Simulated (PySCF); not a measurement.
**C3H9FSi2: density, localisation and related maps**

```json
{"atom": "F", "x (Å)": "-1.7607", "y (Å)": "2.0421", "z (Å)": "1.1325"}
{"atom": "C", "x (Å)": "-0.6136", "y (Å)": "1.7288", "z (Å)": "0.4844"}
{"atom": "C", "x (Å)": "-0.4658", "y (Å)": "0.5666", "z (Å)": "-0.1310"}
{"atom": "Si", "x (Å)": "-1.8942", "y (Å)": "-0.6765", "z (Å)": "-0.1213"}
{"atom": "C", "x (Å)": "0.8261", "y (Å)": "0.2367", "z (Å)": "-0.7988"}
{"atom": "Si", "x (Å)": "1.9187", "y (Å)": "-0.8774", "z (Å)": "0.3042"}
{"atom": "H", "x (Å)": "0.1085", "y (Å)": "2.5324", "z (Å)": "0.5536"}
{"atom": "H", "x (Å)": "-2.1393", "y (Å)": "-1.1228", "z (Å)": "1.2505"}
{"atom": "H", "x (Å)": "-3.0858", "y (Å)": "-0.0387", "z (Å)": "-0.6806"}
{"atom": "H", "x (Å)": "-1.4906", "y (Å)": "-1.8090", "z (Å)": "-0.9605"}
{"atom": "H", "x (Å)": "0.6292", "y (Å)": "-0.2764", "z (Å)": "-1.7405"}
{"atom": "H", "x (Å)": "1.3751", "y (Å)": "1.1517", "z (Å)": "-1.0332"}
{"atom": "H", "x (Å)": "2.2436", "y (Å)": "-0.1537", "z (Å)": "1.5338"}
{"atom": "H", "x (Å)": "3.1450", "y (Å)": "-1.1848", "z (Å)": "-0.4360"}
{"atom": "H", "x (Å)": "1.1993", "y (Å)": "-2.1109", "z (Å)": "0.6208"}
```

Geometry: GFN2-xTB.

Method: PBE0/pcSseg-1, SCF density, gas phase, non-relativistic (PySCF 2.14.0).

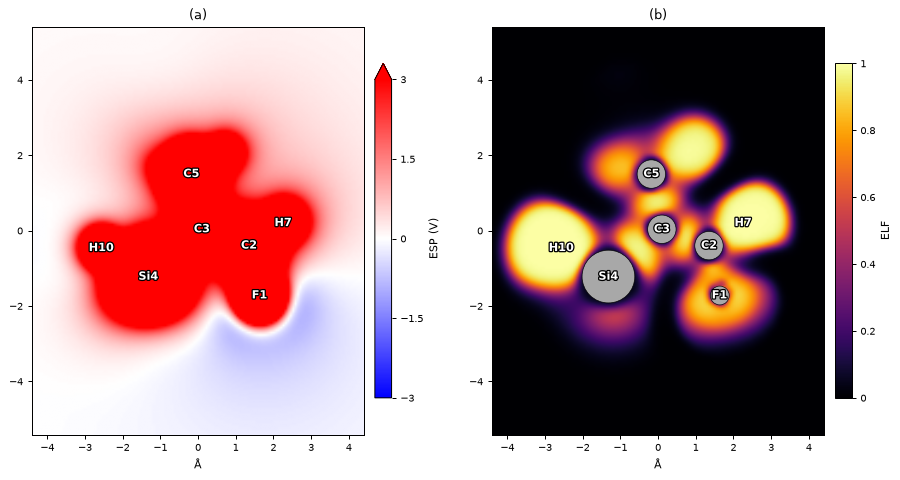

Figure 1. (a) molecular electrostatic potential; (b) electron localisation function on the plane of atoms C2, C3 and C5. Grey discs cover the atomic cores in the ELF map.

Describe what can be read from this map.

Answer. Atoms in the plane: F, C, Si and H.
C–C (1.32 Å): the ELF peaks at about 0.95 between the atoms (a short, multiple covalent bond).
C–F (1.35 Å): the ELF peaks at about 0.85 between the atoms, as expected for a polar covalent bond.
C–Si (1.89 Å): the ELF peaks at about 0.95 between the atoms, as expected for a covalent bond.
C–H (1.08 Å): the ELF climbs to about 1 towards the hydrogen, as it does in any bond to H; an ordinary covalent bond to hydrogen.
C–C (1.49 Å): the ELF peaks at about 0.95 between the atoms; localised, covalent bonding.
The ELF also peaks beside F1, away from the bonds: lone-pair regions.
In this plane, outside the dense part of the molecule, the potential is most negative (−0.9 V) near F1.

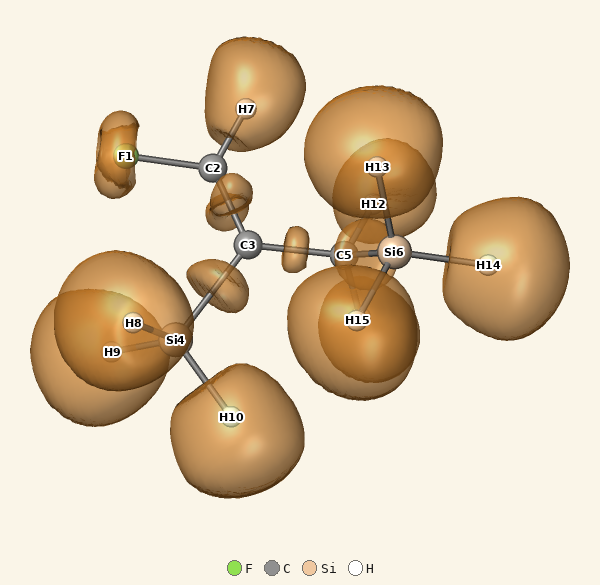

Figure 2. Isosurface of the electron localisation function at 0.85 (orange), seen at a tilt. Core shells and regions of very low density are left out.

Where are the electrons localised?

Answer. The ELF exceeds this value in two regions between bonded C–C atoms (shared pairs), two regions between bonded C–Si atoms (shared pairs), nine regions around hydrogen nuclei and one region wrapped around F (its lone pairs, merged into a ring or cap).

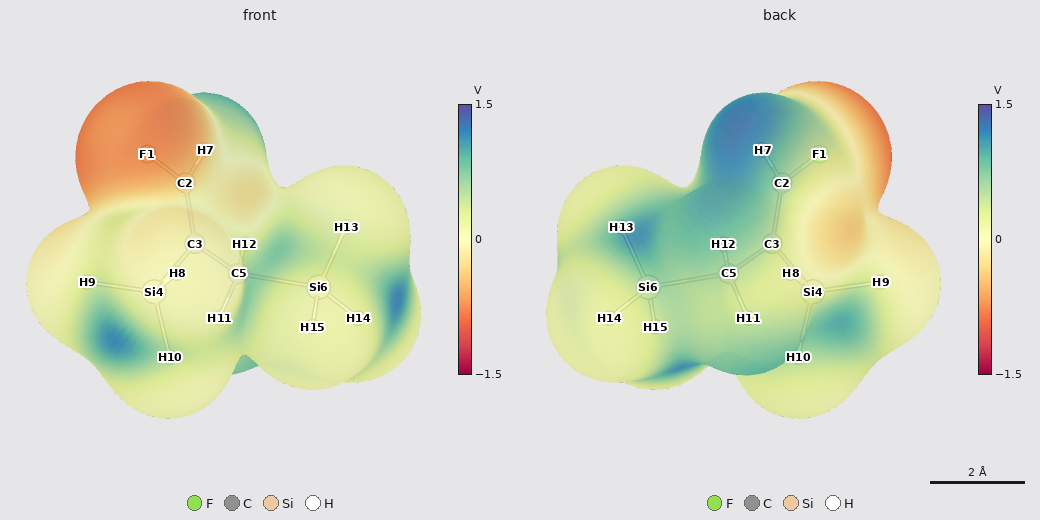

Figure 3. The molecular electrostatic potential painted on the density surface at 0.002 e/bohr³, seen from the front and from behind; red is negative and blue positive.

Describe the electrostatic potential map.

Answer. The most negative region (about −0.8 V) lies over F1, the most positive (about +1.3 V) over Si6 and H7.

The PBE0/pcSseg-1 NMR shielding run behind this (15 atoms in its input) needed 28 s on one thread of Arm Neoverse V1, with a peak memory of 0.74 GiB. The host was shared, so the time is rough.
